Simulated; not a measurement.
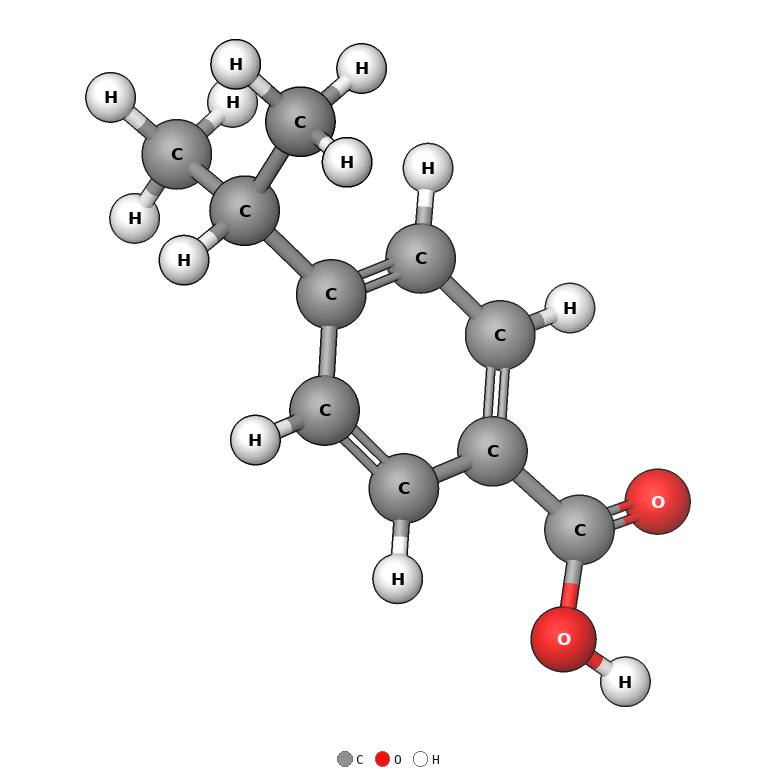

The computed structure is the end point of a PBE-D4/def2-SVP optimisation. No frequency run is at hand to confirm it as a minimum. Properties computed with RKS PBE-D4/def2-SVP.

Q: Give the dipole moment at this level.

A: 2.21 D.

Q: Estimate the dispersion correction.

A: −67.3 kJ/mol.

The run behind this (24 atoms in its input) took 28 s of wall time on one NVIDIA H100 GPU, with 4 threads of AMD EPYC 7R13. The host and GPU were shared, and the program was a development build.
